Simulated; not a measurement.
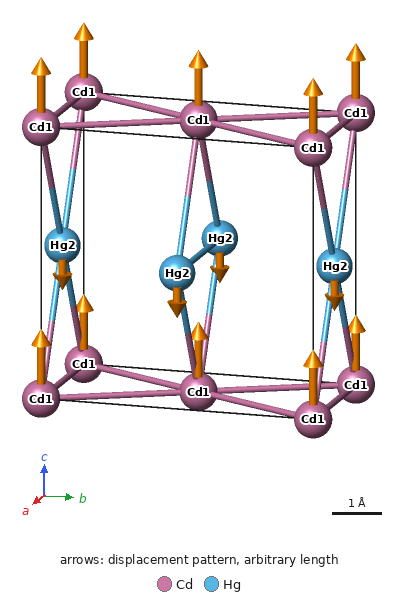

Lattice vibrations of crystalline CdHg (a generated structure), space group Cmmm (No. 65), at the zone centre. The optical levels lie at 18, 22, 86 cm⁻¹. One mode is drawn. The orange arrows are the displacements of the atoms (eigenvector over the root of the mass), of arbitrary overall length and sign. A ball-and-stick model of the conventional cell (2 times the calculation's cell), seen slightly off an axis. Lengths and directions refer to the drawn axes.

All numbers below come from DFT PBE, scalar-relativistic, plane waves, PAW. Set-up: plane-wave cutoff 420 eV; k-point mesh 16 × 16 × 8; occupations fermi dirac; smearing width 0.15 eV; no spin polarisation.

The frequencies depend somewhat on the k-mesh and the smearing.

**Which of these frequencies is the drawn mode's?**

The level at 86 cm⁻¹. This is the B₁u mode, the highest optical level, infrared-active by symmetry. The Cd sublattice moves against the Hg sublattice, along c; the kinetic energy is shared as Cd 64 %, Hg 36 %. The crystal is a metal, so free carriers screen the infrared response.

The PBE phonon run behind this needed 2.1 min (wall time) on one thread (processor not recorded). The program was a development build.
